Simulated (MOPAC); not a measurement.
# [MnN3H15O3]3+ (mer-[Mn(H2O)3(NH3)3]3+) at PM6-D3H4 (COSMO thf)

Aim: the energy change on altering one bond length of [MnN3H15O3]3+ (mer-[Mn(H2O)3(NH3)3]3+) at PM6-D3H4 (COSMO thf), from 2 runs. 

Program for the calculation: MOPAC 23.2.5.

5 further runs of the same task are left out: 2 that didn't finish, 3 set aside as unsound or not needed.

### Step 1. Starting point

The species is [MnN3H15O3]3+ (22 atoms), meant as a quintet with charge +3. SMILES: `[NH3]->[Mn+3](<-[NH3])(<-[NH3])(<-[OH2])(<-[OH2])<-[OH2]`. The shape comes from GFN2-xTB, which is rough for such elements, and wasn't checked as a minimum. This is one conformer, not always the lowest.

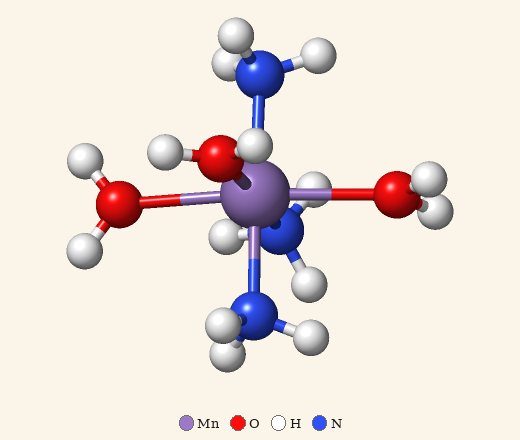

The structure, seen from a chosen angle (manganese light purple, oxygen red, hydrogen white, nitrogen blue).

### Step 2. Energy and gradient at PM6-D3H4 (COSMO thf)

The input, run.mop:

```
PM6-D3H4 PL CAMP-KING SHIFT=100 MULLIK 1SCF EPS=7.43 ++
UHF ITRY=400 GRADIENTS QUINTET CHARGE=3 AUX(PRECISION=6) T=10M THREADS=1
job H15MnN3O3

Mn 0.218140 1 0.000610 1 -0.021290 1
O -0.138560 1 -0.114320 1 2.302900 1
H -0.192300 1 -0.914770 1 2.836470 1
H -0.125330 1 0.619920 1 2.927270 1
O 0.027790 1 0.097340 1 -2.356110 1
H 0.738480 1 0.149390 1 -3.004560 1
H -0.790790 1 0.078700 1 -2.865960 1
O 2.271950 1 -0.048800 1 0.224120 1
H 2.960380 1 -0.031810 1 -0.457440 1
H 2.736710 1 -0.104080 1 1.073460 1
N -1.917110 1 0.055550 1 -0.080670 1
H -2.297110 1 0.892160 1 -0.531100 1
H -2.301270 1 0.046440 1 0.869570 1
H -2.342390 1 -0.739430 1 -0.564310 1
N 0.188010 1 2.071070 1 0.056100 1
H -0.010310 1 2.484790 1 -0.860110 1
H 1.094900 1 2.453720 1 0.338790 1
H -0.496020 1 2.479080 1 0.699450 1
N 0.099260 1 -2.068480 1 -0.122520 1
H -0.664570 1 -2.497490 1 0.406580 1
H 0.954400 1 -2.517780 1 0.217420 1
H -0.014280 1 -2.391820 1 -1.088050 1
```

Launch:

```sh
$ mopac run.mop
```

run.out:

```text
MOPAC v23.2.5
PM6-D3H4 CALCULATION RESULTS
[...]
           Empirical Formula: H15 N3 O3 Mn  =    22 atoms
      MOLECULAR POINT GROUP   :   C1
[...]
     SCF FIELD WAS ACHIEVED
[...]
          FINAL HEAT OF FORMATION =        137.17628 KCAL/MOL =     573.94556 KJ/MOL
          VAN DER WAALS AREA      =        174.61 SQUARE ANGSTROMS
          DIELECTRIC ENERGY       =        -15.02539 EV
          COSMO AREA              =        174.61 SQUARE ANGSTROMS
          COSMO VOLUME            =        180.00 CUBIC ANGSTROMS
          GRADIENT NORM           =        137.70001          =       29.35774 PER ATOM
          IONIZATION POTENTIAL    =         11.087826 EV
          ALPHA SOMO LUMO (EV)    =        -11.088 -3.431
          BETA  SOMO LUMO (EV)    =        -14.115 -3.267
          NO. OF ALPHA ELECTRONS  =         28
          NO. OF BETA  ELECTRONS  =         24
          MOLECULAR WEIGHT        =        160.0748         POINT GROUP:  C1
[...]
                             CARTESIAN COORDINATES
   1   Mn        0.218140000     0.000610000    -0.021290000
   2    O       -0.138560000    -0.114320000     2.302900000
   3    H       -0.192300000    -0.914770000     2.836470000
   4    H       -0.125330000     0.619920000     2.927270000
   5    O        0.027790000     0.097340000    -2.356110000
   6    H        0.738480000     0.149390000    -3.004560000
   7    H       -0.790790000     0.078700000    -2.865960000
   8    O        2.271950000    -0.048800000     0.224120000
   9    H        2.960380000    -0.031810000    -0.457440000
  10    H        2.736710000    -0.104080000     1.073460000
  11    N       -1.917110000     0.055550000    -0.080670000
  12    H       -2.297110000     0.892160000    -0.531100000
  13    H       -2.301270000     0.046440000     0.869570000
[...]
              NET ATOMIC CHARGES AND DIPOLE CONTRIBUTIONS
  ATOM NO.   TYPE          CHARGE      No. of ELECS.   s-Pop       p-Pop       d-Pop
    1         Mn           1.308041        5.6920     0.78122     0.63032     4.28042
    2          O          -0.627063        6.6271     1.72276     4.90431
    3          H           0.356637        0.6434     0.64336
    4          H           0.356666        0.6433     0.64333
    5          O          -0.623509        6.6235     1.72124     4.90227
    6          H           0.357519        0.6425     0.64248
    7          H           0.354407        0.6456     0.64559
    8          O          -0.538527        6.5385     1.64790     4.89062
    9          H           0.399975        0.6000     0.60002
   10          H           0.395917        0.6041     0.60408
   11          N          -0.355626        5.3556     1.48134     3.87428
   12          H           0.253840        0.7462     0.74616
[...]
 DIPOLE           X         Y         Z       TOTAL
 POINT-CHG.    -0.594    -0.006     0.074     0.599
 HYBRID        -0.129    -0.011    -0.002     0.129
 SUM           -0.723    -0.017     0.072     0.727
[...]
                    (S**2)  =    6.020383
[...]
 * JOB ENDED NORMALLY *
[...]
```

Wall time 0.26 s (1 thread of Arm Neoverse N1, shared host).

### Step 3. The distorted shape

The input, calc.mop:

```
PM6-D3H4 CHARGE=3 CAMP-KING ITRY=400 EPS=7.43 SHIFT=100 1SCF ++
UHF PL MULLIK GRADIENTS QUINTET AUX(PRECISION=6) T=10M THREADS=1
job H15MnN3O3

Mn     0.225670 1    -0.516849 1    -0.040632 1
O     -0.131030 1    -0.631779 1     2.283558 1
H     -0.184770 1    -1.432229 1     2.817128 1
H     -0.117800 1     0.102461 1     2.907928 1
O      0.035320 1    -0.420119 1    -2.375452 1
H      0.746010 1    -0.368069 1    -3.023902 1
H     -0.783260 1    -0.438759 1    -2.885302 1
O      2.279480 1    -0.566259 1     0.204778 1
H      2.967910 1    -0.549269 1    -0.476782 1
H      2.744240 1    -0.621539 1     1.054118 1
N     -1.909580 1    -0.461909 1    -0.100012 1
H     -2.289580 1     0.374701 1    -0.550442 1
H     -2.293740 1    -0.471019 1     0.850228 1
H     -2.334860 1    -1.256889 1    -0.583652 1
N      0.188010 1     2.071070 1     0.056100 1
H     -0.010310 1     2.484790 1    -0.860110 1
H      1.094900 1     2.453720 1     0.338790 1
H     -0.496020 1     2.479080 1     0.699450 1
N      0.106790 1    -2.585939 1    -0.141862 1
H     -0.657040 1    -3.014949 1     0.387238 1
H      0.961930 1    -3.035239 1     0.198078 1
H     -0.006750 1    -2.909279 1    -1.107392 1
```

Launch:

```sh
$ mopac calc.mop
```

calc.out (excerpt; [...] marks lines left out):

```text
MOPAC v23.2.5
PM6-D3H4 CALCULATION RESULTS
[...]
           Empirical Formula: H15 N3 O3 Mn  =    22 atoms
      MOLECULAR POINT GROUP   :   C1
[...]
     SCF FIELD WAS ACHIEVED
[...]
          FINAL HEAT OF FORMATION =        172.29010 KCAL/MOL =     720.86177 KJ/MOL
          VAN DER WAALS AREA      =        180.55 SQUARE ANGSTROMS
          DIELECTRIC ENERGY       =        -14.86984 EV
          COSMO AREA              =        180.55 SQUARE ANGSTROMS
          COSMO VOLUME            =        185.96 CUBIC ANGSTROMS
          GRADIENT NORM           =        142.38070          =       30.35567 PER ATOM
          IONIZATION POTENTIAL    =         11.357958 EV
          ALPHA SOMO LUMO (EV)    =        -11.358 -3.891
          BETA  SOMO LUMO (EV)    =        -13.483 -3.577
          NO. OF ALPHA ELECTRONS  =         28
          NO. OF BETA  ELECTRONS  =         24
          MOLECULAR WEIGHT        =        160.0748         POINT GROUP:  C1
[...]
                             CARTESIAN COORDINATES
   1   Mn        0.225670000    -0.516849000    -0.040632000
[...]
              NET ATOMIC CHARGES AND DIPOLE CONTRIBUTIONS
  ATOM NO.   TYPE          CHARGE      No. of ELECS.   s-Pop       p-Pop       d-Pop
    1         Mn           1.466105        5.5339     0.76998     0.56156     4.20236
    2          O          -0.626360        6.6264     1.72035     4.90601
    3          H           0.357961        0.6420     0.64204
    4          H           0.359549        0.6405     0.64045
    5          O          -0.622688        6.6227     1.71875     4.90394
    6          H           0.359843        0.6402     0.64016
    7          H           0.356443        0.6436     0.64356
    8          O          -0.532964        6.5330     1.64436     4.88860
    9          H           0.402455        0.5975     0.59755
   10          H           0.398986        0.6010     0.60101
   11          N          -0.346811        5.3468     1.47724     3.86957
   12          H           0.258349        0.7417     0.74165
[...]
 DIPOLE           X         Y         Z       TOTAL
 POINT-CHG.    -0.687    -3.333    -0.040     3.403
 HYBRID        -0.069     0.877     0.027     0.880
 SUM           -0.756    -2.456    -0.013     2.570
[...]
                    (S**2)  =    6.021415
[...]
 * JOB ENDED NORMALLY *
[...]
```

Wall time 0.28 s (1 thread of Arm Neoverse N1, shared host).

### Step 4. Outcome

At PM6-D3H4 (COSMO thf):

| quantity | value |
| --- | --- |
| first shape: HOMO energy (over α and β) | -11.09 eV |
| first shape: LUMO energy (over α and β) | -3.43 eV |
| first shape: heat of formation at this unrelaxed shape | 137.2 kcal/mol |
| first shape: ⟨S²⟩ | 6.020 |
| first shape: largest force on an atom | 2.741 eV/Å |
| distorted shape: HOMO energy (over α and β) | -11.36 eV |
| distorted shape: LUMO energy (over α and β) | -3.89 eV |
| distorted shape: heat of formation at this unrelaxed shape | 172.3 kcal/mol |
| distorted shape: ⟨S²⟩ | 6.021 |
| distorted shape: largest force on an atom | 2.706 eV/Å |
| energy change with the Mn1–N15 bond stretched from 2.072 to 2.590 Å | 1.523 eV |

**Reading.** With the Mn1–N15 bond stretched from 2.072 to 2.590 Å the energy rises by 1.52 eV (147 kJ/mol). The first shape isn't relaxed at this level, so the change isn't measured from a minimum. The largest force (first shape) is 2.74 eV/Å: the shape isn't a stationary point for this species at this level. Mulliken charges (first shape) run from -0.71 on O2 to +1.64 on Mn1.
